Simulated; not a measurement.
# Layer-resolved density of states of Se/Pt(111)

The density of states of Se/Pt(111), projected onto the atoms of each layer (PBE, 6 × 6 k-points in the plane). Symbols along the top name the layers, the dashed line is the Fermi level. The brightest or darkest 1 % of values share one colour.

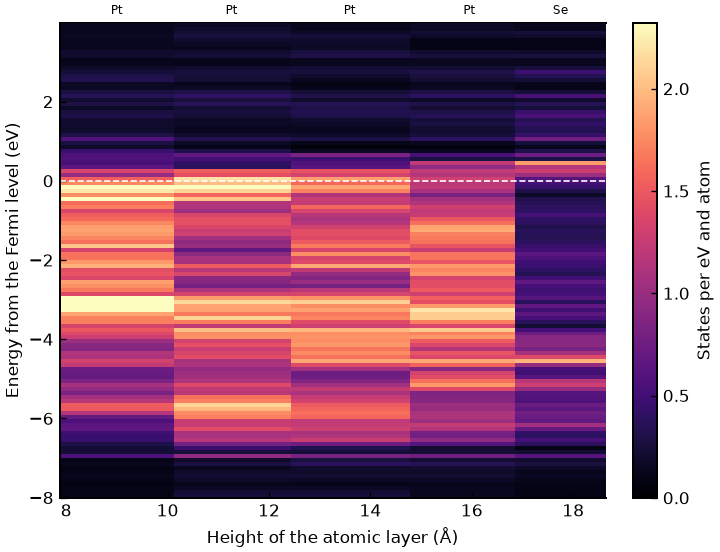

Within 1 eV of the Fermi level the Pt layer at 9.0 Å has the most states, 1.28 per eV and atom, and the Se layer at 17.7 Å (one atom a cell, where full layers have four) the fewest, 0.57. There is one Se atom to 26.6 Å² of surface. Se sits on the upper face alone, in fcc hollows; whether it would rather sit elsewhere isn't told here. The lower face is bare. Spin–orbit coupling is left out.

Unless a measurement is named, the values are calculated.

The run (relaxation of atoms and DOS, PBE, Pt16Se, 17 atoms, k-mesh 6×6×1, cutoff 420 eV) took 2.7 min on 4 threads of Arm Neoverse V1, shared host.
